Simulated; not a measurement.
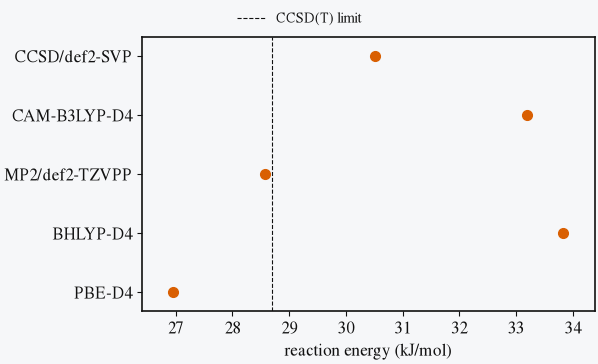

Electronic reaction energy of CH₈GeOSi (C[SiH2][O][GeH3]) + SiNH₄OF (N[SiH](O)F) → GeSiNH₆OF (O[SiH](F)[NH][GeH3]) + CH₆OSi (C[SiH2]O) (SMILES in brackets) at several levels (functionals in def2-TZVPP unless a basis is named), isolated molecules at PBE0-D4 triple-zeta geometries, minima by their frequencies, no zero-point or thermal terms. The line is frozen-core CCSD(T) at the basis limit (MP2 extrapolated from triple and quadruple zeta, plus CCSD(T) less MP2 in a smaller set). The distance of CCSD/def2-SVP and MP2/def2-TZVPP to the limit includes basis error.

What do zero-point energy and temperature add?

Answer. Zero-point change −1.7 kJ/mol; at 298.15 K and 1 bar the CCSD(T) limit plus thermal terms gives an enthalpy of reaction of 27.3 and a free energy of 28.0 kJ/mol (harmonic PBE0-D4 modes, ideal gas).

What range do the values span, the line included?

Answer. From 26.9 kJ/mol (PBE-D4) to 33.8 kJ/mol (BHLYP-D4).

Note: no scalar relativity up to krypton; outer-core shells are correlated without core-valence functions, which makes the correlated values less sure; one conformer of each flexible molecule.
